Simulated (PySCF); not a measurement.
## EPR calculation of C4H3FNSe

System: C4H3FNSe, multiplicity 2.
Method: UKS B3LYP, def2-TZVP-core on Se, pcH-1 on C F H N, non-relativistic, mean-field spin-orbit, GIAO (PySCF 2.14.0).

It belongs to a series of runs on one base structure; here: H removed from aryl C.

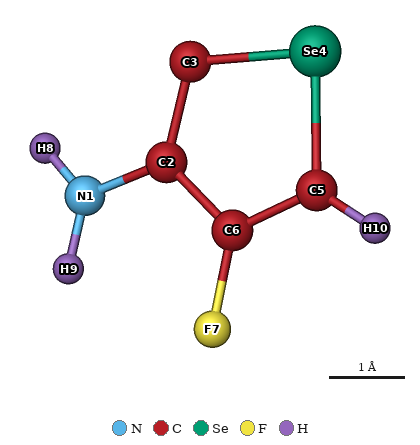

Figure 1. The input geometry (ball-and-stick view, seen at an oblique angle; atoms are numbered from 1 in the order of the input). Bond lengths as drawn: C–C 1.35 to 1.44 Å, C–F 1.35 Å, C–H 1.07 Å, C–N 1.35 Å, C–Se 1.84 to 1.88 Å and H–N 1.00 to 1.01 Å.

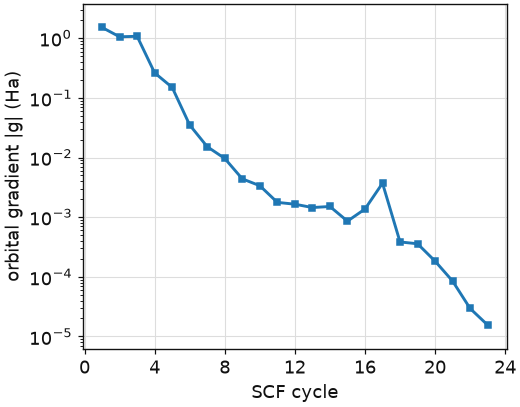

Figure 2. Convergence of the self-consistent field: orbital gradient |g| against the SCF cycle. All cycles printed in the log are drawn one after another.

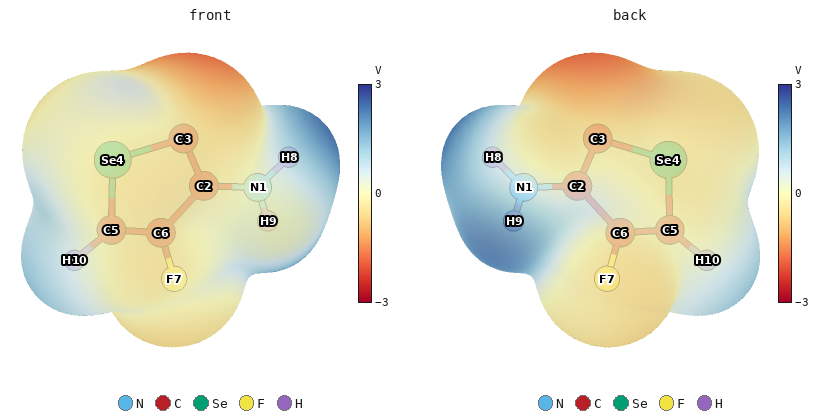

Figure 3. The molecular electrostatic potential painted on the density surface at 0.002 e/bohr³, seen at a tilt and from behind; red is negative and blue positive. A positive charge is drawn to the negative regions and a negative charge to the positive ones.

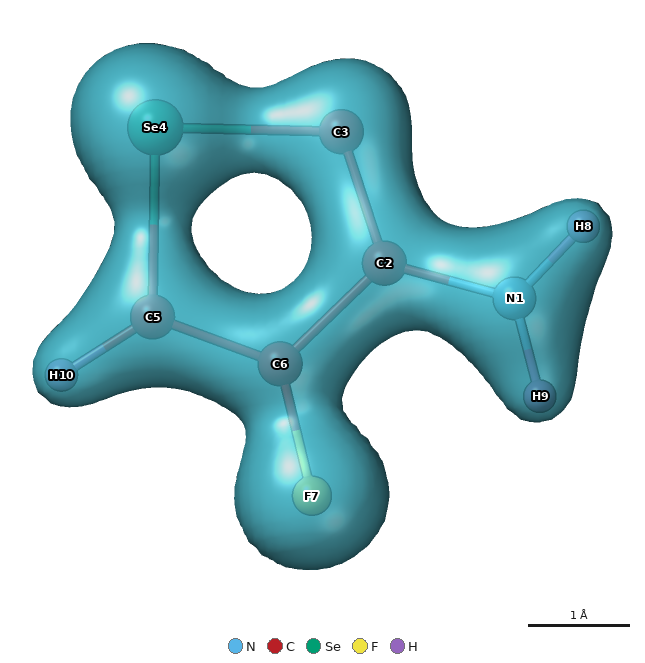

Figure 4. Isosurface of the total electron density at 0.8 e/Å³ (cyan), seen face on. At this value the surface is in one piece. On the grid the lowest density along these lines, outside the cores, is 2.3 e/Å³ (C–C, 1.35 Å), 1.7 e/Å³ (C–F, 1.35 Å), 2.2 e/Å³ (C–N, 1.35 Å) and 1.2 e/Å³ (C–Se, 1.84 Å).

These pictures come from the run below.

**Input file**
```
{"job": {"kind": "epr", "basis": "pcH-1"}, "charge": 0, "multiplicity": 2}
N     -1.814501     0.075689     0.030759
C     -0.527023    -0.339356     0.014052
C     -0.131752    -1.677223     0.048239
Se     1.699329    -1.765382     0.232356
C      1.797152     0.096462    -0.005382
C      0.551917     0.599370    -0.141697
F      0.280530     1.915750    -0.283564
H     -2.541712    -0.576617     0.259414
H     -2.031986     1.049226    -0.092835
H      2.726928     0.626736    -0.083871
```

The first line tells a small driver script what to run in PySCF; the rest is the geometry in Å.

Run as:
```bash
OMP_NUM_THREADS=1 python <driver script> task.json out
```

**Output**
```
UKS, coarse grid
  cycle   1  E = -2710.19811933  |g| = 1.52e+00
  cycle   2  E = -2709.88060539  |g| = 1.06e+00
  cycle   3  E = -2709.73445762  |g| = 1.08e+00
  cycle   4  E = -2710.29100584  |g| = 2.63e-01
  cycle   5  E = -2710.30971746  |g| = 1.50e-01
  cycle   6  E = -2710.32139941  |g| = 3.51e-02
  cycle   7  E = -2710.32213138  |g| = 1.52e-02
  cycle   8  E = -2710.32235660  |g| = 9.65e-03
  cycle   9  E = -2710.32249751  |g| = 4.39e-03
  cycle  10  E = -2710.32254371  |g| = 3.37e-03
  cycle  11  E = -2710.32256633  |g| = 1.77e-03
  cycle  12  E = -2710.32257982  |g| = 1.65e-03
  cycle  13  E = -2710.32258877  |g| = 1.45e-03
  cycle  14  E = -2710.32259532  |g| = 1.51e-03
  cycle  15  E = -2710.32259486  |g| = 8.57e-04
UKS, final grid
  cycle   1  E = -2710.32262396  |g| = 1.37e-03
  cycle   2  E = -2710.32261844  |g| = 3.71e-03
  cycle   3  E = -2710.32262564  |g| = 3.84e-04
  cycle   4  E = -2710.32262584  |g| = 3.58e-04
  cycle   5  E = -2710.32262638  |g| = 1.83e-04
  cycle   6  E = -2710.32262653  |g| = 8.46e-05
  cycle   7  E = -2710.32262656  |g| = 2.94e-05
  cycle   8  E = -2710.32262656  |g| = 1.55e-05
E = -2710.32262656 Eh   <S^2> = 0.7658 (exact 0.7500)
g shifts (ppm)      1          2          3
  rmc          -168       -168       -168
  gc             26          8         26
  oz_so       -4373       2505      30136
  total       -4510       2358      30007
hyperfine (MHz)  atom isotope    a_iso     a_fc   dipolar eigenvalues
    0   14N       9.04       9.17    -10.06     -9.45     19.52
    1   13C      -0.19      -0.31    -16.70    -12.08     28.78
    2   13C     181.27     179.66    -60.78    -44.32    105.10
    3  77Se      67.19      64.42    -45.66    -13.41     59.07
    4   13C      17.80      18.32    -13.73    -11.76     25.50
    5   13C      12.51      12.31     -8.86      2.03      6.82
    6   19F      -4.52      -5.04    -25.37      0.65     24.72
    7    1H     -15.08     -15.00     -7.66     -5.81     13.47
    8    1H     -15.02     -14.98    -12.21     -3.83     16.04
    9    1H      -6.66      -6.61     -7.45     -1.29      8.75
```

**Summary**

```tsv
quantity	value
outcome	converged
total energy	−2710.322627 hartree
⟨S²⟩	0.766
isotropic g	2.0116
hardware	1 CPU thread, shared host
wall time	2.7 min
peak memory	1.1 GiB
```

Hardware: one thread of Arm Neoverse V1. The machine was shared with other jobs.
